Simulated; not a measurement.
# Relaxation around Cr on the Ga site in GaN

Cr on the Ga site in GaN, a crystal with space group F4̄3m: charge state −1, in a supercell of 54 atoms whose total spin moment was set to 4 μB. The atoms were relaxed with r²SCAN.

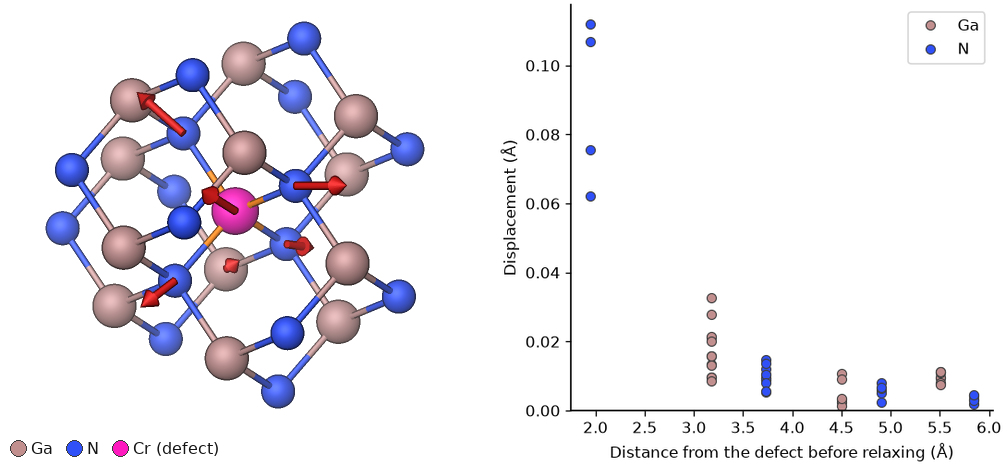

Left: the surroundings of the defect before relaxing, with arrows 13 times as long as the displacements. Right: how far each other atom moves.

The nearest neighbours of the Cr atom are four N. Their distance from it grows from 1.95 to 2.04 Å on average. They don't all do so alike: afterwards they lie between 1.99 and 2.10 Å away. The largest displacement of another atom is 0.11 Å; beyond 4.8 Å, half the shortest distance between a defect and its periodic image, no atom moves by more than 0.02 Å.

Measured cost: 39 min on 4 threads of Arm Neoverse V1, shared host (relaxation of atoms, r2SCAN, spin-polarised, CrGa26N27, 54 atoms, charge -1, k-mesh 2×2×2, cutoff 500 eV).
